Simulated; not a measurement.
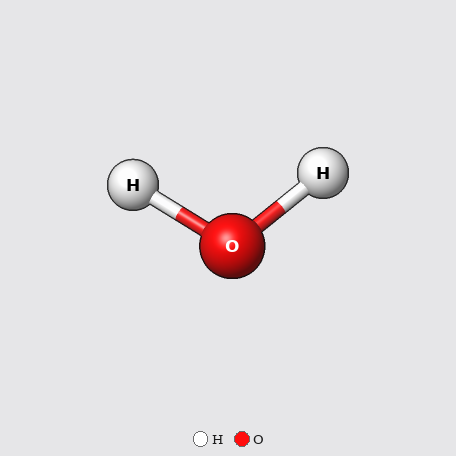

Computed geometry: PBE0-D4/def2-TZVP optimisation.

Description:

It has 3 atoms: 2 hydrogen and 1 oxygen (H₂O). This geometry has C2v symmetry. Coordination: 1 O bent.

The PBE0-D4/def2-TZVP relaxation behind this (3 atoms in its input) needed 0.65 s of wall time on 4 threads of Arm Neoverse V1. The host was shared with other jobs. The program was a development build.
